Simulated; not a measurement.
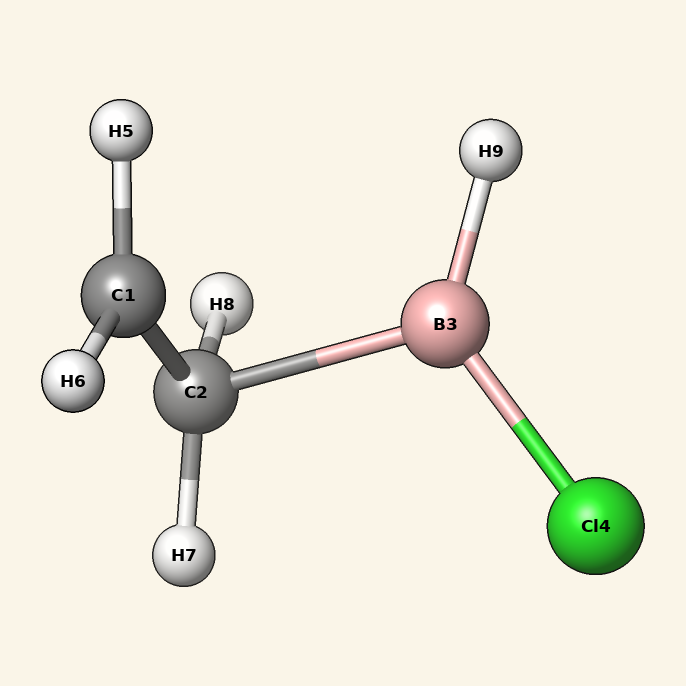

The atoms are numbered. The species has charge +1 and is a spin singlet. The geometry was computed by an optimisation with PBE0-D4/def2-TZVP. No frequency run is at hand to confirm it as a minimum.

Estimate the angles C2–C1–H5, C2–C1–H6, C1–C2–B3, C1–C2–H7, C1–C2–H8, B3–C2–H7, B3–C2–H8, C2–B3–Cl4, C2–B3–H9, Cl4–B3–H9.

```
    angle  degrees
 C2–C1–H5    121.7
 C2–C1–H6    121.0
 C1–C2–B3     87.2
 C1–C2–H7    120.8
 C1–C2–H8    119.2
 B3–C2–H7    110.2
 B3–C2–H8     89.3
C2–B3–Cl4    112.7
 C2–B3–H9    118.4
Cl4–B3–H9    128.1
```

Time and hardware: the PBE0-D4/def2-TZVP run behind this (9 atoms in its input) took 41 s on 2 threads of AMD EPYC 7B13. The host was shared with other jobs. The program was a development build.
